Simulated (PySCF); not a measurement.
**C₂H₇FOSi₂: density, localisation and related maps**

```xyz
13

O     0.9828   -1.4077   -1.1424
Si    0.5133   -0.0524   -0.3345
C    -1.4001    0.3620   -0.8094
Si   -1.7502    0.3470    1.0756
F    -1.6614    1.9157    1.2612
C    -0.0410   -0.3078    1.4823
H     1.0182   -1.6429   -1.9971
H     1.1774    1.1322   -0.8012
H    -1.4296    1.3970   -1.2222
H    -1.9942   -0.4005   -1.3912
H    -2.7699   -0.3389    1.8318
H     0.4807    0.3398    2.1594
H     0.1796   -1.2249    1.9623
```

Geometry: GFN2-xTB, MD frame at 250 fs, 600 K.

All numbers below come from PBE0/pcSseg-1, SCF density, gas phase, non-relativistic in PySCF 2.14.0.

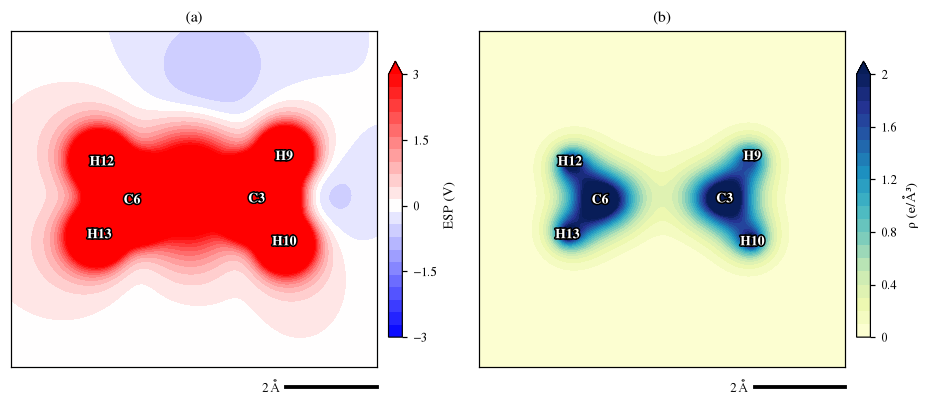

Figure 1. (a) molecular electrostatic potential; (b) total electron density on the plane of atoms H12, C6 and H13.

**What do the fields say about this system?**

- The plane passes through C and H nuclei.
- C–H (1.06 Å): ρ at the midpoint is about 2 e/Å³.
- In this plane, outside the dense part of the molecule, the potential is most negative (−0.7 V) near F5, which lies off the plane.

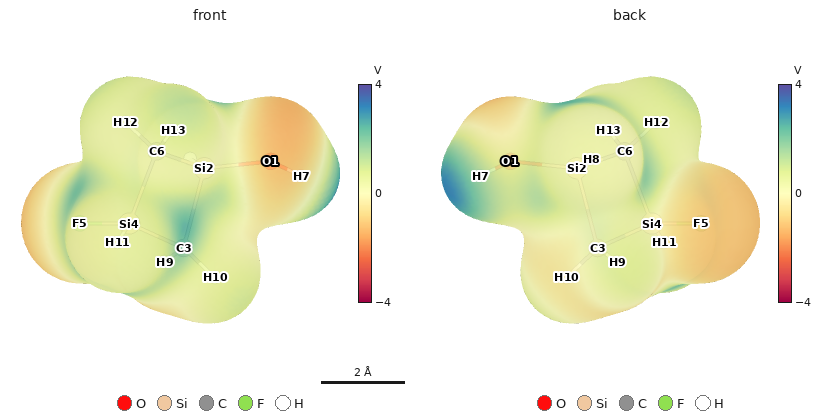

Figure 2. The molecular electrostatic potential painted on the density surface at 0.004 e/bohr³, seen from the front and from behind; red is negative and blue positive.

**Where is the surface potential most negative and most positive?**

The most negative region (about −1.4 V) lies over O1, the most positive (about +3.1 V) over H7. O1 is a likely acceptor of a hydrogen bond.

The PBE0/pcSseg-1 NMR shielding run behind this (13 atoms in its input) took 50 s (wall time) on one thread of AMD EPYC, with a peak memory of 0.72 GiB. The host was shared, so the time is rough.
